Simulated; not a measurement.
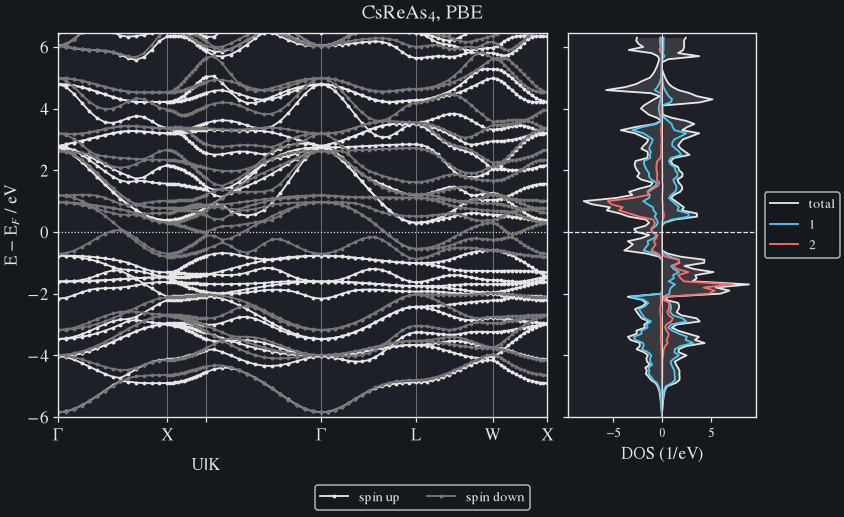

Band structure and density of states. Energies are counted from the Fermi level. The partial curves are projected on Löwdin-orthogonalised atomic shells; they sum to less than the total at higher energies, where shells without a projector contribute. Spin-down states are drawn negative.

The material is CsReAs₄, space group F-43m, 6 atoms in the cell.

Level of theory: DFT PBE, scalar-relativistic, plane waves, PAW, spin-polarised, 8×8×8 k mesh, 420 eV cutoff.

Q: The numbered curves are projections. Which is which? The candidates: As 4p, Re 5d.

A: 1 is As 4p; 2 is Re 5d.

Q: What kind of electronic state is this?

A: A half-metal: spin-down bands cross the Fermi level, while the spin-up bands leave a gap of 0.89 eV along the path around it. The cell's moment is 4.0 μB, a whole number as a half-metal requires.

The structure is an invented one, so it need not be a known or stable phase. Spin-orbit coupling is left out, which matters for Re.

Run time: the run behind this (6 atoms in its input, 3 SCF iterations) took 3.4 min of wall time on one thread of Arm Neoverse V2, with a peak memory of 0.97 GiB. The host was shared, so the time is rough. The program was a development build.
